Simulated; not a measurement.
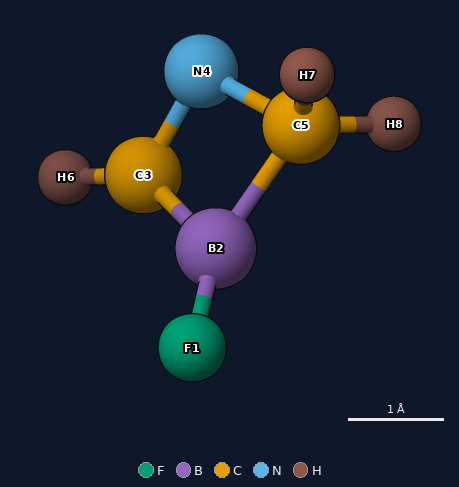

**Figure 1.** The input geometry (ball-and-stick view, seen at a tilt; atoms are numbered from 1 in the order of the input).

Run report: C$_{2}$H$_{3}$BFN, geometry relaxation

System: C$_{2}$H$_{3}$BFN, SMILES FB1C=NC1.
Method: B3LYP/6-31G*, RKS.

The geometry comes from this level: PBE0-D4/def2-TZVP. Figures and captions count atoms from 1; the log counts them from 0 in places.

The input:
```yaml
crystal:
  periodic: [false, false, false]
  atoms:
    - {symbol: F, position_ang: [0.213200, -1.007300, 1.918400]}
    - {symbol: B, position_ang: [-0.024100, -0.304800, 0.836200]}
    - {symbol: C, position_ang: [0.319000, 1.128500, 0.345800]}
    - {symbol: "N", position_ang: [0.303900, 0.728600, -0.881200]}
    - {symbol: C, position_ang: [-0.301700, -0.640600, -0.682300]}
    - {symbol: H, position_ang: [0.656500, 2.120900, 0.633900]}
    - {symbol: H, position_ang: [0.257100, -1.432700, -1.186200]}
    - {symbol: H, position_ang: [-1.331600, -0.649700, -1.040300]}
basis:
  gaussian: {orbitals: "6-31G*"}
hamiltonian: {xc: {name: B3LYP}}
relax: {f_tol: 0.002}
output: {orbitals: {seedname: orbitals}}
```

Machine: 1 thread of Arm Neoverse V2, 24 GiB of memory available, shared host.

Launch command:
```bash
dft run run.yaml --threads 1 --pin off --max-ram 3480MiB --events-out events.jsonl --progress --plain --runs-dir runs
```

Log:
```
The last accepted step is kept in runs//last_step.txt (removed where the run ends without a failure and the disk answers)
Functional definition: B3LYP
  name "B3LYP"
  parameter a0 = 0.2
  parameter ax = 0.72
  parameter ac = 0.81
  exchange = (1 - a0 - ax)*slater_x + ax*b88_x + a0*exact_x
  correlation = (1 - ac)*vwn_rpa_c + ac*lyp_c
888 factors; integrals over basis functions are off by at most 3.3e-4 eV
mean field evaluation 1: about -7001.0252 eV, gradient 4.6e1 eV
mean field evaluation 2: about -6996.5983 eV, gradient 6.3e1 eV
mean field evaluation 4: about -7005.6832 eV, gradient 2.8e0 eV
mean field evaluation 8: about -7005.7129 eV, gradient 9.4e-2 eV
mean field evaluation 16: about -7005.7129 eV, gradient 1.6e-5 eV
mean field -7005.71293552 eV, -257.4552017376 hartree, gradient 1.6e-5 eV, S^2 0.000000; 0 other end points of the search recorded, 0 dependent functions left out
the calculation of the forces begins
reference -7005.71310669 eV, -257.4552080280 hartree; 18, 18 occupied and 63, 63 virtual orbitals, 888 factors
relax step   1: F+E_penalty+E_count = -7005.71293552 eV  Δ(F+E_penalty+E_count) = +0.000e0 eV  max|allowed force component| = 8.123e-1 eV/Å  Δτ_max = 0.0000 Å  (27 SCF iters, accepted)
these checks for a lower state are left out or cut short: starts, cluster_reference, orbital_swaps, neighbouring_geometries, increment
888 factors; integrals over basis functions are off by at most 3.4e-4 eV
mean field -7005.72261898 eV, -257.4555575981 hartree, gradient 1.2e-5 eV, S^2 0.000000; 0 other end points of the search recorded, 0 dependent functions left out
[... from here on the field's lines of each further geometry are left out, up to the last ...]
relax step   2: F+E_penalty+E_count = -7005.72261898 eV  Δ(F+E_penalty+E_count) = -9.683e-3 eV  max|allowed force component| = 2.501e-1 eV/Å  Δτ_max = 0.0097 Å  (31 SCF iters, accepted)
relax step   3: F+E_penalty+E_count = -7005.72474138 eV  Δ(F+E_penalty+E_count) = -2.122e-3 eV  max|allowed force component| = 4.817e-2 eV/Å  Δτ_max = 0.0080 Å  (32 SCF iters, accepted)
relax step   4: F+E_penalty+E_count = -7005.72489795 eV  Δ(F+E_penalty+E_count) = -1.566e-4 eV  max|allowed force component| = 4.664e-2 eV/Å  Δτ_max = 0.0069 Å  (25 SCF iters, accepted)
relax step   5: F+E_penalty+E_count = -7005.72505593 eV  Δ(F+E_penalty+E_count) = -1.580e-4 eV  max|allowed force component| = 3.351e-2 eV/Å  Δτ_max = 0.0038 Å  (24 SCF iters, accepted)
relax step   6: F+E_penalty+E_count = -7005.72523320 eV  Δ(F+E_penalty+E_count) = -1.773e-4 eV  max|allowed force component| = 4.787e-2 eV/Å  Δτ_max = 0.0072 Å  (30 SCF iters, accepted)
relax step   7: F+E_penalty+E_count = -7005.72546465 eV  Δ(F+E_penalty+E_count) = -2.315e-4 eV  max|allowed force component| = 4.458e-2 eV/Å  Δτ_max = 0.0129 Å  (30 SCF iters, accepted)
relax step   8: F+E_penalty+E_count = -7005.72565051 eV  Δ(F+E_penalty+E_count) = -1.859e-4 eV  max|allowed force component| = 2.996e-2 eV/Å  Δτ_max = 0.0164 Å  (30 SCF iters, accepted)
relax step   9: F+E_penalty+E_count = -7005.72568817 eV  Δ(F+E_penalty+E_count) = -3.766e-5 eV  max|allowed force component| = 2.466e-2 eV/Å  Δτ_max = 0.0081 Å  (30 SCF iters, accepted)
relax step  10: F+E_penalty+E_count = -7005.72568696 eV  Δ(F+E_penalty+E_count) = +1.209e-6 eV  max|allowed force component| = 1.223e-2 eV/Å  Δτ_max = 0.0040 Å  (24 SCF iters, rejected (line search))
relax step  11: F+E_penalty+E_count = -7005.72568557 eV  Δ(F+E_penalty+E_count) = +2.604e-6 eV  max|allowed force component| = 1.019e-2 eV/Å  Δτ_max = 0.0016 Å  (21 SCF iters, rejected (line search))
relax step  12: F+E_penalty+E_count = -7005.72570328 eV  Δ(F+E_penalty+E_count) = -1.511e-5 eV  max|allowed force component| = 3.132e-3 eV/Å  Δτ_max = 0.0008 Å  (21 SCF iters, accepted)
relax step  13: F+E_penalty+E_count = -7005.72570330 eV  Δ(F+E_penalty+E_count) = -1.680e-8 eV  max|allowed force component| = 3.693e-3 eV/Å  Δτ_max = 0.0007 Å  (21 SCF iters, accepted)
the calculation of the forces begins
reference -7005.72587671 eV, -257.4556773177 hartree; 18, 18 occupied and 63, 63 virtual orbitals, 888 factors
relax step  14: F+E_penalty+E_count = -7005.72570458 eV  Δ(F+E_penalty+E_count) = -1.282e-6 eV  max|allowed force component| = 3.746e-4 eV/Å  Δτ_max = 0.0006 Å  (21 SCF iters, accepted)
888 factors; integrals over basis functions are off by at most 3.4e-4 eV
mean field evaluation 96: about -6996.9580 eV, gradient 6.2e1 eV
```

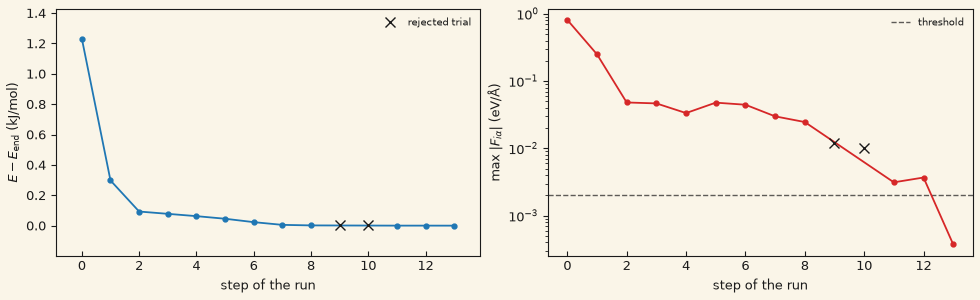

**Figure 2.** Progress of the relaxation, step by step (the first geometry is step 0 here and step 1 in the log).

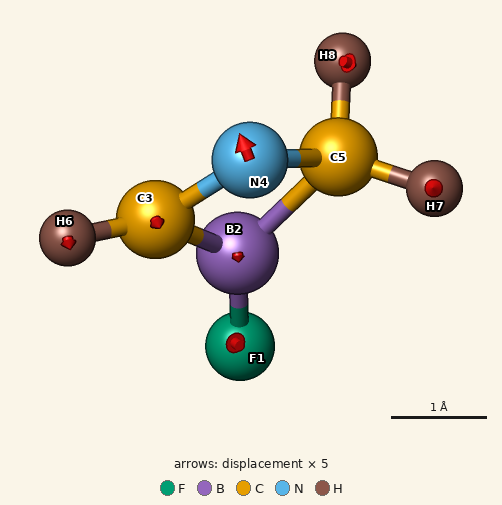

**Figure 3.** The starting structure with the displacements as red arrows, magnified 5 times (ball-and-stick view, seen at a tilt). The two geometries are laid on each other by the best rigid fit. The energy falls by 1.23 kJ/mol in 13 geometry steps. Largest force component: 0.81 eV/Å at the start, 0.00038 eV/Å at the end. The line search rejected the trial steps at points 9, 10 (counted from 0) and went back. The atom that moves furthest after the best rigid fit is N4 (0.062 Å). By element the largest moves are N 0.062 Å, F 0.054 Å, H 0.045 Å, C 0.027 Å, B 0.021 Å. Among the contacts that change: N4–C5 1.510 → 1.528 Å, B2–C5 1.580 → 1.591 Å, C3–N4 1.291 → 1.301 Å, F1–B2 1.312 → 1.319 Å. (Atoms are counted from 1 in the order of the input.)

```
mean field -7005.72570458 eV, -257.4556709920 hartree, gradient 3.1e-5 eV, S^2 0.000000; 1 other end points of the search recorded, 0 dependent functions left out
the calculation of the forces begins
reference -7005.72587671 eV, -257.4556773177 hartree; 18, 18 occupied and 63, 63 virtual orbitals, 888 factors
Total energy: -7005.72587671 eV, -257.4556773177 hartree
Atom 0 at     0.168887    -1.006282     1.949229 Å, force     0.000142    -0.000189     0.000365 eV/Å
Atom 1 at    -0.004723    -0.309375     0.843189 Å, force    -0.000105     0.000375    -0.000369 eV/Å
Atom 2 at     0.345754     1.123584     0.341998 Å, force     0.000049    -0.000357     0.000064 eV/Å
Atom 3 at     0.258413     0.762743    -0.904493 Å, force    -0.000082    -0.000131    -0.000148 eV/Å
Atom 4 at    -0.301836    -0.641774    -0.684494 Å, force    -0.000083     0.000266    -0.000136 eV/Å
Atom 5 at     0.685690     2.116424     0.637927 Å, force     0.000009     0.000137     0.000144 eV/Å
Atom 6 at     0.279017    -1.409280    -1.208729 Å, force     0.000128    -0.000089     0.000104 eV/Å
Atom 7 at    -1.338902    -0.693141    -1.030328 Å, force    -0.000058    -0.000011    -0.000023 eV/Å
Dipole moment:    -0.092895    -0.053294     0.144060 e Å
```

Trajectory as extended XYZ (Å, eV, eV/Å), 14 frames, from step=1 to step=14:
```
8
Properties=species:S:1:pos:R:3:forces:R:3 step=1 energy=-7005.71294
F     0.2132   -1.0073    1.9184    0.0868  -0.2205   0.3311
B    -0.0241   -0.3048    0.8362   -0.0972   0.1445   0.0473
C     0.3190    1.1285    0.3458   -0.0225   0.0655   0.5202
N     0.3039    0.7286   -0.8812    0.1779   0.2367  -0.8123
C    -0.3017   -0.6406   -0.6823   -0.1196  -0.2371   0.0384
H     0.6565    2.1209    0.6339    0.0274   0.0975   0.0253
H     0.2571   -1.4327   -1.1862    0.0503  -0.0737  -0.0794
H    -1.3316   -0.6497   -1.0403   -0.1031  -0.0128  -0.0707
8
Properties=species:S:1:pos:R:3:forces:R:3 step=2 energy=-7005.72262
F     0.2160   -1.0092    1.9275    0.0189  -0.0760   0.1229
B    -0.0262   -0.3043    0.8418   -0.0042   0.0579   0.0188
C     0.3211    1.1289    0.3466   -0.0114   0.0064   0.1444
N     0.3044    0.7327   -0.8893    0.0915   0.1810  -0.2501
C    -0.3035   -0.6421   -0.6825   -0.0886  -0.1620  -0.0050
H     0.6577    2.1233    0.6368    0.0080   0.0243   0.0069
H     0.2569   -1.4341   -1.1902    0.0169  -0.0253  -0.0173
H    -1.3340   -0.6523   -1.0464   -0.0310  -0.0063  -0.0207
8
Properties=species:S:1:pos:R:3:forces:R:3 step=3 energy=-7005.72474
F     0.2154   -1.0095    1.9338   -0.0128   0.0078  -0.0099
B    -0.0242   -0.3043    0.8437    0.0113   0.0037   0.0029
C     0.3234    1.1292    0.3468   -0.0017  -0.0210  -0.0068
N     0.3050    0.7390   -0.8941   -0.0022   0.0450  -0.0076
C    -0.3050   -0.6440   -0.6839   -0.0134  -0.0482   0.0094
H     0.6579    2.1246    0.6399    0.0049  -0.0057   0.0004
H     0.2561   -1.4365   -1.1927    0.0043   0.0110   0.0050
H    -1.3363   -0.6556   -1.0491    0.0096   0.0073   0.0066
8
Properties=species:S:1:pos:R:3:forces:R:3 step=4 energy=-7005.72490
F     0.2124   -1.0086    1.9344   -0.0223   0.0100  -0.0083
B    -0.0251   -0.3038    0.8436    0.0466  -0.0180   0.0056
C     0.3248    1.1289    0.3466   -0.0052  -0.0101  -0.0253
N     0.2993    0.7426   -0.8956    0.0048   0.0071   0.0179
C    -0.3049   -0.6450   -0.6838   -0.0258   0.0066   0.0017
H     0.6628    2.1228    0.6406   -0.0051  -0.0017   0.0007
H     0.2595   -1.4344   -1.1935    0.0031   0.0093   0.0074
H    -1.3364   -0.6595   -1.0480    0.0039  -0.0031   0.0004
8
Properties=species:S:1:pos:R:3:forces:R:3 step=5 energy=-7005.72506
F     0.2088   -1.0083    1.9356   -0.0154   0.0059  -0.0063
B    -0.0223   -0.3044    0.8430    0.0262  -0.0150   0.0103
C     0.3266    1.1282    0.3460   -0.0018  -0.0014  -0.0189
N     0.2974    0.7444   -0.8967   -0.0121  -0.0169   0.0168
C    -0.3050   -0.6454   -0.6837    0.0027   0.0335  -0.0032
H     0.6631    2.1223    0.6408    0.0003  -0.0002   0.0008
H     0.2607   -1.4329   -1.1945    0.0006   0.0007   0.0017
H    -1.3369   -0.6610   -1.0461   -0.0005  -0.0068  -0.0011
8
Properties=species:S:1:pos:R:3:forces:R:3 step=6 energy=-7005.72523
F     0.2019   -1.0079    1.9374   -0.0065   0.0003   0.0008
B    -0.0184   -0.3053    0.8423    0.0053  -0.0137   0.0186
C     0.3296    1.1273    0.3451    0.0036   0.0072  -0.0099
N     0.2918    0.7476   -0.8984   -0.0181  -0.0258   0.0068
C    -0.3046   -0.6453   -0.6837    0.0196   0.0479  -0.0059
H     0.6658    2.1213    0.6406    0.0028   0.0020   0.0001
H     0.2637   -1.4293   -1.1963   -0.0006  -0.0074  -0.0058
H    -1.3374   -0.6654   -1.0428   -0.0062  -0.0104  -0.0046
8
Properties=species:S:1:pos:R:3:forces:R:3 step=7 energy=-7005.72547
F     0.1896   -1.0076    1.9413   -0.0001   0.0022  -0.0010
B    -0.0127   -0.3066    0.8419   -0.0084  -0.0182   0.0285
C     0.3355    1.1258    0.3438    0.0056   0.0139  -0.0086
N     0.2807    0.7531   -0.9012   -0.0178  -0.0234   0.0066
C    -0.3036   -0.6444   -0.6838    0.0244   0.0446  -0.0090
H     0.6719    2.1196    0.6400    0.0048   0.0018  -0.0009
H     0.2691   -1.4225   -1.2003   -0.0015  -0.0109  -0.0094
H    -1.3382   -0.6746   -1.0374   -0.0069  -0.0100  -0.0061
8
Properties=species:S:1:pos:R:3:forces:R:3 step=8 energy=-7005.72565
F     0.1753   -1.0071    1.9466    0.0008   0.0118  -0.0147
B    -0.0067   -0.3083    0.8423   -0.0101  -0.0208   0.0300
C     0.3422    1.1244    0.3425    0.0097   0.0096  -0.0133
N     0.2660    0.7599   -0.9039   -0.0110  -0.0127   0.0166
C    -0.3024   -0.6427   -0.6842    0.0105   0.0203  -0.0113
H     0.6810    2.1174    0.6388    0.0009   0.0013  -0.0006
H     0.2759   -1.4138   -1.2057   -0.0016  -0.0049  -0.0052
H    -1.3389   -0.6869   -1.0322    0.0008  -0.0045  -0.0015
8
Properties=species:S:1:pos:R:3:forces:R:3 step=9 energy=-7005.72569
F     0.1686   -1.0066    1.9492   -0.0027   0.0108  -0.0150
B    -0.0045   -0.3092    0.8428    0.0053  -0.0187   0.0247
C     0.3467    1.1233    0.3419   -0.0095   0.0097   0.0022
N     0.2585    0.7629   -0.9045   -0.0001  -0.0041  -0.0063
C    -0.3018   -0.6419   -0.6844   -0.0016   0.0050  -0.0062
H     0.6849    2.1167    0.6380    0.0057  -0.0017   0.0002
H     0.2790   -1.4094   -1.2086   -0.0016  -0.0003   0.0001
H    -1.3391   -0.6929   -1.0300    0.0045  -0.0008   0.0004
8
Properties=species:S:1:pos:R:3:forces:R:3 step=10 energy=-7005.72569 accepted=F
F     0.1662   -1.0060    1.9504    0.0000   0.0050  -0.0092
B    -0.0037   -0.3097    0.8432   -0.0029  -0.0020   0.0073
C     0.3461    1.1236    0.3418    0.0122  -0.0056   0.0041
N     0.2551    0.7641   -0.9047    0.0014   0.0020  -0.0061
C    -0.3017   -0.6415   -0.6846   -0.0060  -0.0054  -0.0008
H     0.6887    2.1156    0.6376   -0.0075   0.0023   0.0008
H     0.2807   -1.4073   -1.2098   -0.0006   0.0028   0.0018
H    -1.3390   -0.6960   -1.0297    0.0034   0.0009   0.0021
8
Properties=species:S:1:pos:R:3:forces:R:3 step=11 energy=-7005.72569 accepted=F
F     0.1691   -1.0075    1.9490    0.0008   0.0059  -0.0009
B    -0.0048   -0.3095    0.8436   -0.0020  -0.0068  -0.0013
C     0.3456    1.1234    0.3422    0.0016   0.0102   0.0008
N     0.2587    0.7624   -0.9041    0.0007  -0.0027  -0.0052
C    -0.3019   -0.6417   -0.6842   -0.0010  -0.0010  -0.0038
H     0.6850    2.1167    0.6364    0.0025   0.0023   0.0101
H     0.2794   -1.4092   -1.2081   -0.0056  -0.0014  -0.0004
H    -1.3389   -0.6918   -1.0304    0.0029  -0.0065   0.0007
8
Properties=species:S:1:pos:R:3:forces:R:3 step=12 energy=-7005.72570
F     0.1687   -1.0065    1.9492    0.0006   0.0017  -0.0016
B    -0.0045   -0.3094    0.8431   -0.0015  -0.0019   0.0031
C     0.3460    1.1236    0.3420   -0.0019  -0.0004  -0.0028
N     0.2586    0.7628   -0.9046   -0.0011  -0.0005   0.0018
C    -0.3018   -0.6418   -0.6845    0.0012   0.0006   0.0001
H     0.6853    2.1166    0.6379    0.0019  -0.0001   0.0004
H     0.2789   -1.4094   -1.2087   -0.0001   0.0004  -0.0007
H    -1.3390   -0.6930   -1.0301    0.0011   0.0003  -0.0003
8
Properties=species:S:1:pos:R:3:forces:R:3 step=13 energy=-7005.72570
F     0.1694   -1.0063    1.9490   -0.0008  -0.0005   0.0018
B    -0.0052   -0.3092    0.8432    0.0037  -0.0011  -0.0008
C     0.3455    1.1237    0.3421   -0.0001   0.0002  -0.0012
N     0.2586    0.7626   -0.9044    0.0019  -0.0011   0.0009
C    -0.3019   -0.6419   -0.6845   -0.0031   0.0031  -0.0006
H     0.6857    2.1164    0.6380   -0.0012   0.0007   0.0003
H     0.2790   -1.4095   -1.2085    0.0004  -0.0002   0.0003
H    -1.3388   -0.6929   -1.0305   -0.0008  -0.0010  -0.0007
8
Properties=species:S:1:pos:R:3:forces:R:3 step=14 energy=-7005.72570
F     0.1689   -1.0063    1.9492    0.0001  -0.0002   0.0004
B    -0.0047   -0.3094    0.8432   -0.0001   0.0004  -0.0004
C     0.3458    1.1236    0.3420    0.0000  -0.0004   0.0001
N     0.2584    0.7627   -0.9045   -0.0001  -0.0001  -0.0001
C    -0.3018   -0.6418   -0.6845   -0.0001   0.0003  -0.0001
H     0.6857    2.1164    0.6379    0.0000   0.0001   0.0001
H     0.2790   -1.4093   -1.2087    0.0001  -0.0001   0.0001
H    -1.3389   -0.6931   -1.0303   -0.0001   0.0000   0.0000
```

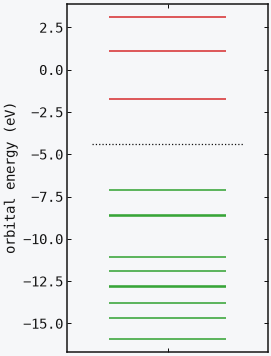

**Figure 4.** Orbital energies near the frontier; the dotted line parts filled from empty levels, and levels within 0.02 eV of each other stand side by side. Highest filled −7.09 eV, lowest empty −1.74 eV, 5.35 eV apart.

Results in brief:

```json
{"quantity": "outcome", "value": "converged"}
{"quantity": "total energy", "value": "−257.455677 hartree"}
{"quantity": "basis functions", "value": "81"}
{"quantity": "largest force", "value": "0.001 eV/Å"}
{"quantity": "SCF solution under orbital rotations", "value": "stable"}
{"quantity": "HOMO", "value": "−7.09 eV"}
{"quantity": "LUMO", "value": "−1.74 eV"}
{"quantity": "dipole moment", "value": "0.86 D"}
{"quantity": "wall time", "value": "44 s"}
{"quantity": "peak memory", "value": "0.15 GiB"}
```
